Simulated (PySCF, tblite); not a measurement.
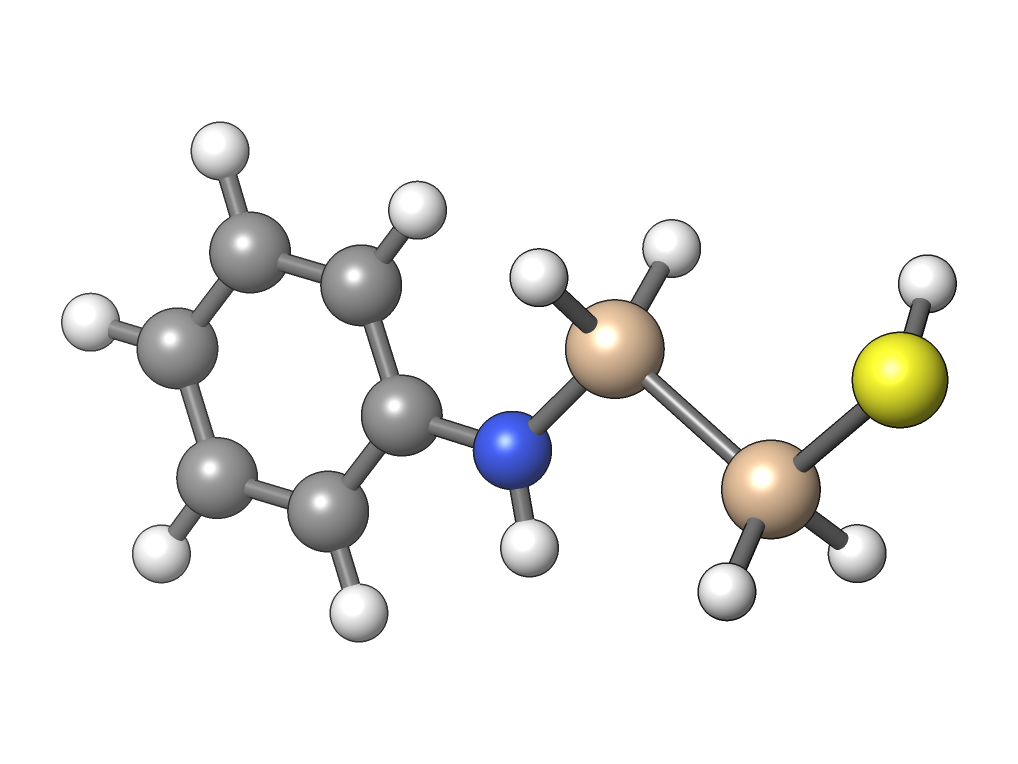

Rendered structure (ball-and-stick style). Every bond is drawn as one stick, whatever its order. Colours: sulfur yellow, silicon light orange, nitrogen blue, carbon grey, hydrogen white.

Computed geometry: GFN2-xTB optimisation. A GFN2-xTB frequency run at this geometry shows a minimum.

Identify the structure.

The molecule is C₆H₁₁NSSi₂. Its SMILES string is `S[SiH2][SiH2]Nc1ccccc1`. Independent rings (smallest set): 1 of 6 members, 1 of them aromatic. Among its groups: Si–H bond, Si–N bond. The point group is C1. Coordination: 1 S bent; 2 Si tetrahedral; 1 N trigonal planar; 6 C trigonal planar.

More results for the same structure follow; atom numbers are the same in all pictures, views and colours differ.

**Bond orders**

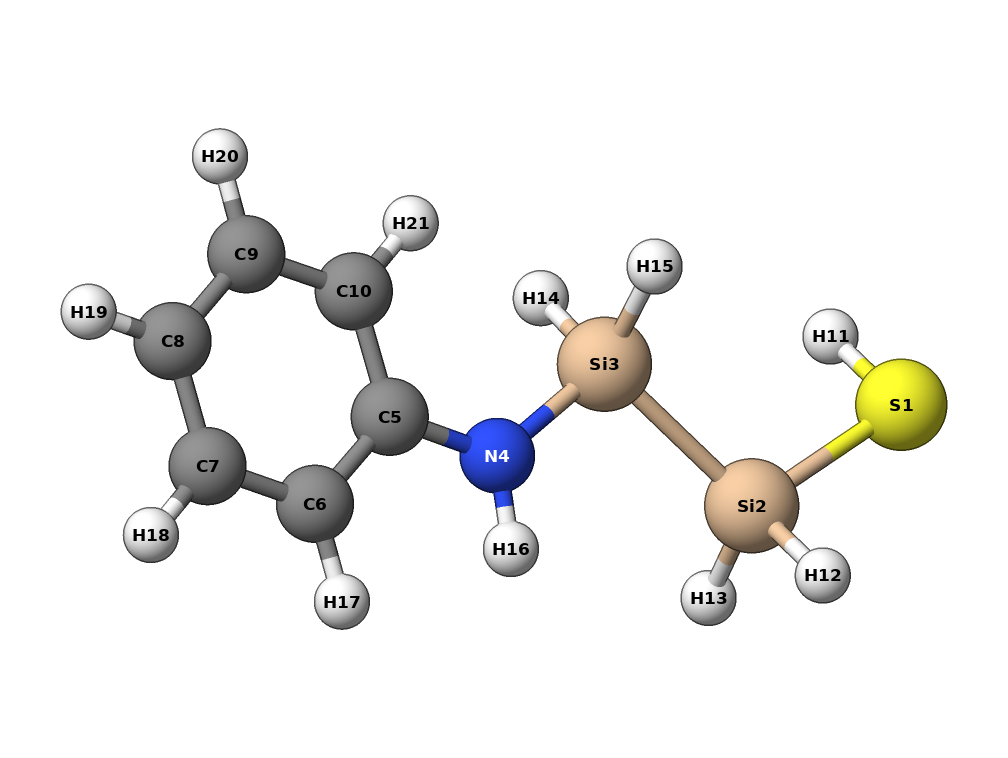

Every bond is drawn as one stick. A GFN2-xTB frequency run at this geometry shows a minimum. Computed with PBE0/pcSseg-1 (PySCF 2.14.0).

List the Mayer bond orders of S1–Si2, Si2–Si3, Si3–N4, N4–C5, C5–C6, C5–C10, C6–C7, C7–C8, C8–C9, C9–C10 (bonds between heavy atoms, one of each equivalent set).

| bond | Mayer order | length (Å) |
| --- | --- | --- |
| S1–Si2 | 0.98 | 2.155 |
| Si2–Si3 | 0.91 | 2.303 |
| Si3–N4 | 0.94 | 1.726 |
| N4–C5 | 1.06 | 1.383 |
| C5–C6 | 1.35 | 1.395 |
| C5–C10 | 1.36 | 1.392 |
| C6–C7 | 1.48 | 1.381 |
| C7–C8 | 1.42 | 1.384 |
| C8–C9 | 1.43 | 1.385 |
| C9–C10 | 1.48 | 1.381 |

**Ring current**

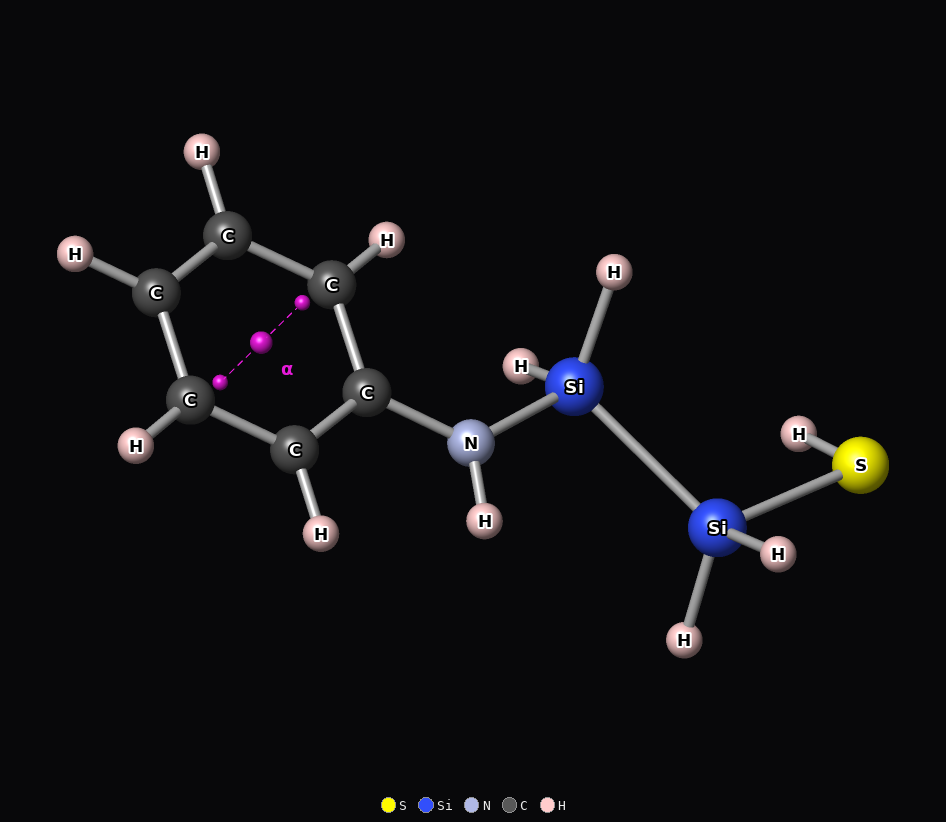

The small points mark where nucleus-independent chemical shifts (NICS) were computed: at the centre of each lettered ring and 1 Å above and below it. A GFN2-xTB frequency run at this geometry shows a minimum. Method: GIAO PBE0/pcSseg-1 NMR shielding, non-relativistic, gas phase (PySCF 2.14.0).

Give NICS(0), NICS(1) and the out-of-plane component NICS(1)zz for each ring (means of the two sides).

```json
{"ring": "α", "members": "C6", "NICS(0)": "−8.7", "NICS(1)": "−10.7", "NICS(1)zz": "−26.2"}
```

Values in ppm.

> What do the values say about the ring currents?

Ring α: diatropic, as in an aromatic ring. NICS is one index among several.

**Quadrupole coupling**

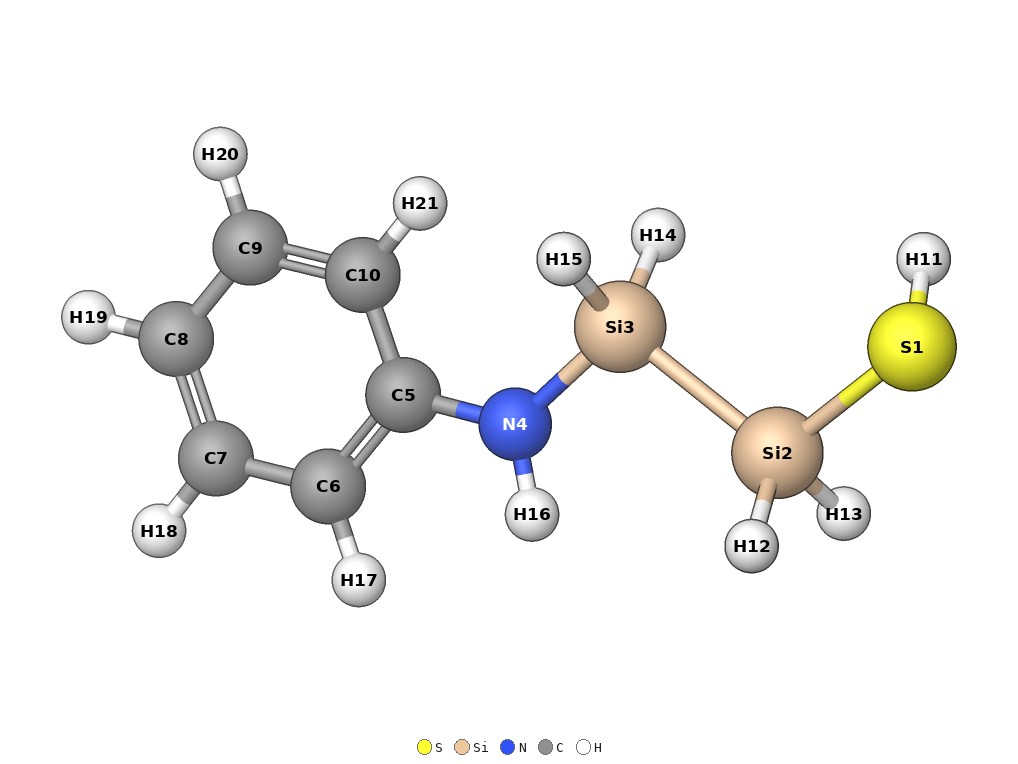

A GFN2-xTB frequency run at this geometry shows a minimum. Electric field gradients from the ground-state density, PBE0/pcSseg-1 (PySCF 2.14.0), non-relativistic apart from any core potentials.

Give the largest field-gradient component, the quadrupole coupling constant and the asymmetry for 33S at S1 (Q = −67.81 mb), 14N at N4 (Q = 20.44 mb), 2H at H11 (Q = 2.86 mb), 2H at H12 (Q = 2.86 mb), 2H at H13 (Q = 2.86 mb), 2H at H14 (Q = 2.86 mb).

| atom | V_zz (a.u.) | e²qQ/h (MHz) | η |
| --- | --- | --- | --- |
| S1 | −2.211 | 35.2 | 0.68 |
| N4 | −0.927 | −4.45 | 0.37 |
| H11 | 0.260 | 0.174 | 0.13 |
| H12 | 0.165 | 0.111 | 0.04 |
| H13 | 0.160 | 0.108 | 0.02 |
| H14 | 0.152 | 0.102 | 0.04 |

The geometry is semi-empirical. Around Si such bond lengths and angles can be off by a tenth of an ångström or more and by several degrees, and values that hang on the shape move with them.

Wall times with 21 atoms in the input: PBE0/pcSseg-1 NMR shielding in PySCF, 2.2 min, on one thread of Arm Neoverse N1. The hosts were shared with other jobs, which can slow a run.
